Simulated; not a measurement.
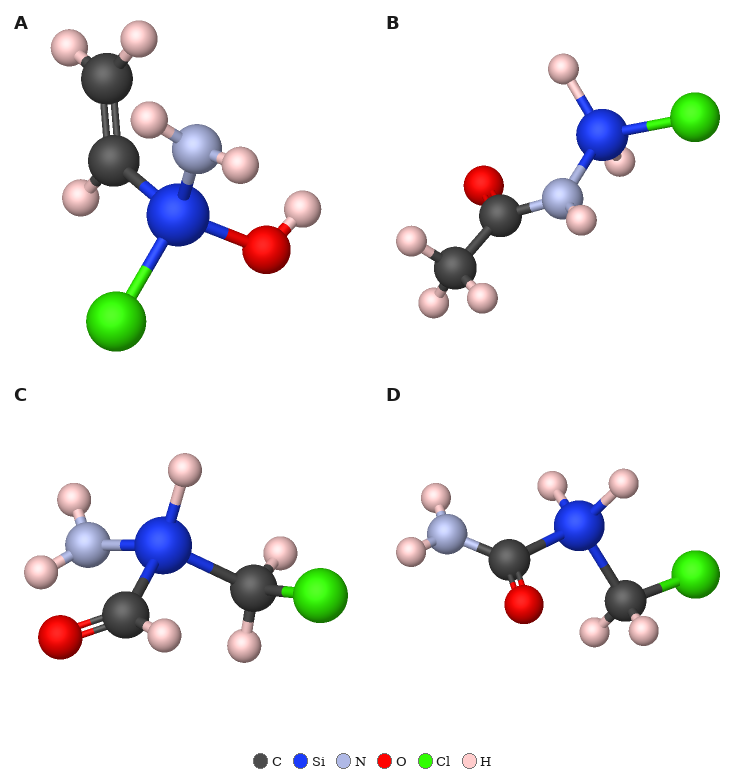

The picture comes from a calculation with the program.

**Which panel belongs to which SMILES?**
(1) C=C[Si@](N)(O)Cl
(2) NC(=O)[SiH2]CCl
(3) CC(=O)N[SiH2]Cl
(4) N[Si@@H](C=O)CCl

A is (1), B is (3), C is (4), D is (2).

Cost: 4 timed runs behind this took 20 to 54 s of wall time each, on 2 threads of AMD EPYC 7R13, plus one NVIDIA H100 GPU for 2 of the runs. Shared hosts and GPUs; development build.
